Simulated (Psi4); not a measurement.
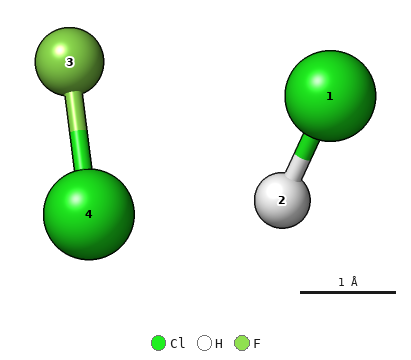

Figure 1. The structure (ball-and-stick view, seen at a tilt; atoms are numbered from 1 in the order of the input). Bond lengths as drawn: Cl–F 1.68 Å and Cl–H 1.28 Å.

**Interaction calculation, with input and output: HCl₂F (part 1 of 2)**

- system: HCl₂F, SMILES Cl.FCl
- method: wB97M-V/jun-cc-pVDZ, RKS (Psi4 1.11)

Input (input.in)
```
memory 1600 mb

molecule m {
  0 1
  Cl     0.546000    -0.178500     0.280800
  H     -0.546000     0.178500    -0.280800
  --
  0 1
  F     -0.065240     2.183600     1.880890
  Cl    -1.607000     1.512280     1.833160
  symmetry c1
  no_reorient
  no_com
}


energy('wb97m-v/jun-cc-pVDZ', bsse_type=['cp', 'nocp'])
print_variables()
```

Hardware: 1 thread of Intel Xeon @ 2.60GHz (Ice Lake), 24 GiB of memory available, shared host.

Command:
```bash
psi4 input.in input.out -n 1
```

What the program printed
```
Psi4 1.11 release

  //>>>>>>>>>>>>>>>>>>>>>>>>>>>>>>>>>>>//
  //   ManyBody Setup: N-Body Levels 2 //
  //<<<<<<<<<<<<<<<<<<<<<<<<<<<<<<<<<<<//

    Model chemistry "(auto)" (§A):          5
        Number of 1-body computations:      4 (nocp: 2, cp: 2, vmfc_compute: 0)
        Number of 2-body computations:      1 (nocp: 1, cp: 1, vmfc_compute: 0)

    -----------------------------------------------------------------------
                               Psi4 1.11 release

    h
    h
    h

    -----------------------------------------------------------------------

    Memory:     1.5 GiB
    Threads:    1
                ecpint, einsums, f̶o̶r̶t̶e̶, gauxc, gcp, g̶d̶m̶a̶, geometric, g̶p̶u̶_̶d̶f̶c̶c̶,
                i̶n̶t̶e̶g̶r̶a̶t̶o̶r̶x̶x̶, i̶p̶i̶, libefp, m̶d̶i̶, m̶p̶2̶d̶, m̶r̶c̶c̶, ooo,
                o̶p̶e̶n̶f̶e̶r̶m̶i̶o̶n̶p̶s̶i̶4̶, pcmsolver, p̶s̶i̶4̶f̶o̶c̶k̶c̶i̶, p̶s̶i̶x̶a̶s̶,
                p̶y̶e̶i̶n̶s̶u̶m̶s̶, r̶e̶s̶p̶, s̶i̶m̶i̶n̶t̶, s̶n̶s̶m̶p̶2̶,
                v̶2̶r̶d̶m̶_̶c̶a̶s̶s̶c̶f̶

   => Loading Basis Set <=

    Name: JUN-CC-PVDZ
    Role: ORBITAL
    Keyword: BASIS

         ---------------------------------------------------------
                                   SCF
                              RKS Reference
                        1 Threads,   1525 MiB Core
         ---------------------------------------------------------

  ==> Geometry <==

    Molecular point group: c1
    Full point group: C_inf_v

    Geometry (in Bohr), charge = 0, multiplicity = 1:

       Center              X                  Y                   Z               Mass
    ------------   -----------------  -----------------  -----------------  -----------------
         CL           1.031790464500    -0.337316113394     0.530635096029    34.968852682000
         H           -1.031790464500     0.337316113394    -0.530635096029     1.007825032230

  Running in c1 symmetry.

  Rotational constants: A = ************  B =      1.14614  C =      1.14614 [cm^-1]
  Rotational constants: A = ************  B =  34360.27970  C =  34360.27970 [MHz]
  Nuclear repulsion =    7.034776949773780

  Charge       = 0
  Multiplicity = 1
  Electrons    = 18
  Nalpha       = 9
  Nbeta        = 9

  ==> Algorithm <==

  SCF Algorithm Type is DF.
  DIIS enabled.
  MOM disabled.
  Fractional occupation disabled.
  Guess Type is SAD.
  Energy threshold   = 1.00e-06
  Density threshold  = 1.00e-06
  Integral threshold = 1.00e-12

  ==> Primary Basis <==

  Basis Set: JUN-CC-PVDZ
    Blend: JUN-CC-PVDZ
    Number of shells: 13
    Number of basis functions: 27
    Number of Cartesian functions: 28
    Spherical Harmonics?: true
    Max angular momentum: 2

  ==> DFT Potential <==

   => LibXC <=

    Version 7.1.2

   => Composite Functional: WB97M-V <=

    wB97M-V Hyb-GGA Exchange-Correlation Functional

    Deriv               =              1
    GGA                 =           TRUE
    Meta                =           TRUE

    Exchange Hybrid     =           TRUE
    MP2 Hybrid          =          FALSE

   => Exchange-Correlation Functionals <=

    1.0000   wB97M-V exchange-correlation functional

   => Exact (HF) Exchange <=

    0.8500            HF,LR [omega = 0.3000]
    0.1500               HF

   => LibXC Density Thresholds  <==

    XC_HYB_MGGA_XC_WB97M_V:  1.00E-13

   => VV10 Non-Local Parameters <=

    VV10 B              =     6.0000E+00
    VV10 C              =     1.0000E-02

   => Molecular Quadrature <=

    Radial Scheme          =       TREUTLER
    Pruning Scheme         =           NONE
    Nuclear Scheme         =       TREUTLER

    Blocking Scheme        =         OCTREE
    BS radius alpha        =              1
    Pruning alpha          =              1
    Radial Points          =             75
    Spherical Points       =            302
    Total Points           =          44003
    Total Blocks           =            391
    Max Points             =            256
    Max Functions          =             27
    Weights Tolerance      =       1.00E-15

   => Loading Basis Set <=

    Name: (JUN-CC-PVDZ AUX)
    Role: JKFIT
    Keyword: DF_BASIS_SCF

  ==> Integral Setup <==

  DFHelper Memory: AOs need 0.003 GiB; user supplied 1.033 GiB.
  SCF_SUBTYPE=INCORE selected. In-core MEM_DF algorithm will be used.
  Using in-core AOs.

  ==> MemDFJK: Density-Fitted J/K Matrices <==

    J tasked:                   Yes
    K tasked:                   Yes
    wK tasked:                  Yes
    Omega:                3.000E-01
    Memory [MiB]:              1058
    Algorithm:                 Core
    Schwarz Cutoff:           1E-12
    Mask sparsity (%):       0.0000
    Fitting Condition:        1E-10

   => Auxiliary Basis Set <=

  Basis Set: (JUN-CC-PVDZ AUX)
    Blend: JUN-CC-PVDZ-JKFIT
    Number of shells: 48
    Number of basis functions: 144
    Number of Cartesian functions: 165
    Spherical Harmonics?: true
    Max angular momentum: 3

  Cached 100.0% of DFT collocation blocks in 0.084 [GiB].

  Minimum eigenvalue in the overlap matrix is 4.2128085596E-02.
  Reciprocal condition number of the overlap matrix is 1.1987151098E-02.
    Using symmetric orthogonalization.

  ==> Pre-Iterations <==

  SCF Guess: Superposition of Atomic Densities via on-the-fly atomic UHF (no occupation information).

   -------------------------
    Irrep   Nso     Nmo
   -------------------------
     A         27      27
   -------------------------
    Total      27      27
   -------------------------

  ==> Iterations <==

                           Total Energy        Delta E     RMS |[F,P]|

   @DF-RKS iter SAD:  -460.64396493095438   -4.60644e+02   0.00000e+00
   @DF-RKS iter   1:  -460.75960279643817   -1.15638e-01   6.65003e-03 ADIIS/DIIS
   @DF-RKS iter   2:  -460.77558030961626   -1.59775e-02   3.84010e-03 ADIIS/DIIS
   @DF-RKS iter   3:  -460.78103456780349   -5.45426e-03   2.10820e-04 ADIIS/DIIS
   @DF-RKS iter   4:  -460.78107660815647   -4.20404e-05   3.43502e-05 DIIS
   @DF-RKS iter   5:  -460.78107770951618   -1.10136e-06   5.18985e-06 DIIS
   @DF-RKS iter   6:  -460.78107772250723   -1.29911e-08   1.16279e-06 DIIS
   @DF-RKS iter   7:  -460.78107772325711   -7.49878e-10   7.72154e-08 DIIS
  Energy and wave function converged.

  ==> Post-Iterations <==

   Electrons on quadrature grid:
      Ntotal   =   17.9999999629 ; deviation = -3.711e-08

    Orbital Energies [Eh]
    ---------------------

    Doubly Occupied:

       1A   -101.896293     2A     -9.662158     3A     -7.366791
       4A     -7.357603     5A     -7.357603     6A     -0.971549
       7A     -0.575394     8A     -0.435472     9A     -0.435472

    Virtual:

      10A      0.073587    11A      0.100129    12A      0.109017
      13A      0.109017    14A      0.145583    15A      0.561817
      16A      0.734991    17A      0.734991    18A      0.735855
      19A      0.778542    20A      0.778542    21A      0.830054
      22A      0.830054    23A      0.953202    24A      1.207427
      25A      1.527873    26A      1.527873    27A      2.197395

    Final Occupation by Irrep:
              A
    DOCC [     9 ]
    NA   [     9 ]
    NB   [     9 ]

  @DF-RKS Final Energy:  -460.78107772325711

   => Energetics <=

    Nuclear Repulsion Energy =              7.0347769497737804
    One-Electron Energy =                -649.7707809169410211
    Two-Electron Energy =                 203.8880821133136294
    DFT Exchange-Correlation Energy =     -22.0095664550338341
    Empirical Dispersion Energy =           0.0000000000000000
    VV10 Nonlocal Energy =                  0.0764105856303808
    Total Energy =                       -460.7810777232570558

Computation Completed

Properties will be evaluated at   0.000000,   0.000000,   0.000000 [a0]

Properties computed using the SCF density matrix

 Multipole Moments:

 ------------------------------------------------------------------------------------
     Multipole            Electronic (a.u.)      Nuclear  (a.u.)        Total (a.u.)
 ------------------------------------------------------------------------------------

 L = 1.  Multiply by 2.5417464519 to convert [e a0] to [Debye]
 Dipole X            :        -16.9747666           16.5086474           -0.4661192
 Dipole Y            :          5.5494429           -5.3970578            0.1523851
 Dipole Z            :         -8.7298800            8.4901615           -0.2397184
 Magnitude           :                                                    0.5458510

 ------------------------------------------------------------------------------------

	total time  =          7 seconds =       0.12 minutes

    Psi4 run time: 0:00:06.56

    -----------------------------------------------------------------------
                               Psi4 1.11 release

    h
    h
    h

    -----------------------------------------------------------------------

    Memory:     1.5 GiB
    Threads:    1
                ecpint, einsums, f̶o̶r̶t̶e̶, gauxc, gcp, g̶d̶m̶a̶, geometric, g̶p̶u̶_̶d̶f̶c̶c̶,
                i̶n̶t̶e̶g̶r̶a̶t̶o̶r̶x̶x̶, i̶p̶i̶, libefp, m̶d̶i̶, m̶p̶2̶d̶, m̶r̶c̶c̶, ooo,
                o̶p̶e̶n̶f̶e̶r̶m̶i̶o̶n̶p̶s̶i̶4̶, pcmsolver, p̶s̶i̶4̶f̶o̶c̶k̶c̶i̶, p̶s̶i̶x̶a̶s̶,
                p̶y̶e̶i̶n̶s̶u̶m̶s̶, r̶e̶s̶p̶, s̶i̶m̶i̶n̶t̶, s̶n̶s̶m̶p̶2̶,
                v̶2̶r̶d̶m̶_̶c̶a̶s̶s̶c̶f̶

  ==> Geometry <==

    Molecular point group: c1
    Full point group: C1

    Geometry (in Bohr), charge = 0, multiplicity = 1:

       Center              X                  Y                   Z               Mass
    ------------   -----------------  -----------------  -----------------  -----------------
         F           -0.123285732425     4.126405967550     3.554366972112    18.998403162730
         CL          -3.036789883611     2.857795025007     3.464170344144    34.968852682000

  Running in c1 symmetry.

  Rotational constants: A =      0.48743  B =      0.04101  C =      0.03783 [cm^-1]
  Rotational constants: A =  14612.82223  B =   1229.37856  C =   1133.97694 [MHz]
  Nuclear repulsion =   48.128402741527388

  Charge       = 0
  Multiplicity = 1
  Electrons    = 26
  Nalpha       = 13
  Nbeta        = 13

  ==> Primary Basis <==

  Basis Set: JUN-CC-PVDZ
    Blend: JUN-CC-PVDZ
    Number of shells: 18
    Number of basis functions: 40
    Number of Cartesian functions: 42
    Spherical Harmonics?: true
    Max angular momentum: 2

   => Molecular Quadrature <=

    Radial Scheme          =       TREUTLER
    Pruning Scheme         =           NONE
    Nuclear Scheme         =       TREUTLER

    Blocking Scheme        =         OCTREE
    BS radius alpha        =              1
    Pruning alpha          =              1
    Radial Points          =             75
    Spherical Points       =            302
    Total Points           =          44073
    Total Blocks           =            398
    Max Points             =            256
    Max Functions          =             40
    Weights Tolerance      =       1.00E-15

  ==> Integral Setup <==

  DFHelper Memory: AOs need 0.008 GiB; user supplied 0.998 GiB.
  SCF_SUBTYPE=INCORE selected. In-core MEM_DF algorithm will be used.
  Using in-core AOs.

  ==> MemDFJK: Density-Fitted J/K Matrices <==

    J tasked:                   Yes
    K tasked:                   Yes
    wK tasked:                  Yes
    Omega:                3.000E-01
    Memory [MiB]:              1021
    Algorithm:                 Core
    Schwarz Cutoff:           1E-12
    Mask sparsity (%):       0.0000
    Fitting Condition:        1E-10

   => Auxiliary Basis Set <=

  Basis Set: (JUN-CC-PVDZ AUX)
    Blend: JUN-CC-PVDZ-JKFIT
    Number of shells: 66
    Number of basis functions: 200
    Number of Cartesian functions: 231
    Spherical Harmonics?: true
    Max angular momentum: 3

  Cached 100.0% of DFT collocation blocks in 0.120 [GiB].

  Minimum eigenvalue in the overlap matrix is 1.6857721994E-02.
  Reciprocal condition number of the overlap matrix is 4.5361737750E-03.
    Using symmetric orthogonalization.

  ==> Pre-Iterations <==

  SCF Guess: Superposition of Atomic Densities via on-the-fly atomic UHF (no occupation information).

   -------------------------
    Irrep   Nso     Nmo
   -------------------------
     A         40      40
   -------------------------
    Total      40      40
   -------------------------

  ==> Iterations <==

                           Total Energy        Delta E     RMS |[F,P]|

   @DF-RKS iter SAD:  -559.63974813125094   -5.59640e+02   0.00000e+00
   @DF-RKS iter   1:  -559.90359131894434   -2.63843e-01   5.68189e-03 ADIIS/DIIS
   @DF-RKS iter   2:  -559.91283567224491   -9.24435e-03   4.72752e-03 ADIIS/DIIS
   @DF-RKS iter   3:  -559.92298066909927   -1.01450e-02   1.37277e-03 ADIIS/DIIS
   @DF-RKS iter   4:  -559.92400915228757   -1.02848e-03   1.65804e-04 ADIIS/DIIS
   @DF-RKS iter   5:  -559.92403484224496   -2.56900e-05   3.45603e-05 DIIS
   @DF-RKS iter   6:  -559.92403601522460   -1.17298e-06   6.17138e-06 DIIS
   @DF-RKS iter   7:  -559.92403607093706   -5.57125e-08   1.27103e-06 DIIS
   @DF-RKS iter   8:  -559.92403607342044   -2.48338e-09   4.17083e-07 DIIS
  Energy and wave function converged.

  ==> Post-Iterations <==

   Electrons on quadrature grid:
      Ntotal   =   25.9999872145 ; deviation = -1.279e-05

    Final Occupation by Irrep:
              A
    DOCC [    13 ]
    NA   [    13 ]
    NB   [    13 ]

  @DF-RKS Final Energy:  -559.92403607342044

   => Energetics <=

    Nuclear Repulsion Energy =             48.1284027415273883
    One-Electron Energy =                -869.4589450817113629
    Two-Electron Energy =                 290.7889026001193997
    DFT Exchange-Correlation Energy =     -29.4923739800268514
    Empirical Dispersion Energy =           0.0000000000000000
    VV10 Nonlocal Energy =                  0.1099776466710498
    Total Energy =                       -559.9240360734204387

Computation Completed

Properties will be evaluated at   0.000000,   0.000000,   0.000000 [a0]

Properties computed using the SCF density matrix

 Multipole Moments:

 ------------------------------------------------------------------------------------
     Multipole            Electronic (a.u.)      Nuclear  (a.u.)        Total (a.u.)
 ------------------------------------------------------------------------------------

 L = 1.  Multiply by 2.5417464519 to convert [e a0] to [Debye]
 Dipole X            :         52.2658878          -52.7349996           -0.4691118
 Dipole Y            :        -85.9244319           85.7201691           -0.2042627
 Dipole Z            :        -90.8947214           90.8801986           -0.0145228
 Magnitude           :                                                    0.5118594

 ------------------------------------------------------------------------------------

	total time  =          7 seconds =       0.12 minutes

    Psi4 run time: 0:00:07.05

    -----------------------------------------------------------------------
                               Psi4 1.11 release

    h
    h
    h

    -----------------------------------------------------------------------
```

Timing: the Psi4 run behind this (4 atoms in its input) took 85 s (wall time) on one thread of Intel Xeon at 2.6 GHz (Ice Lake). The machine was shared with other jobs.
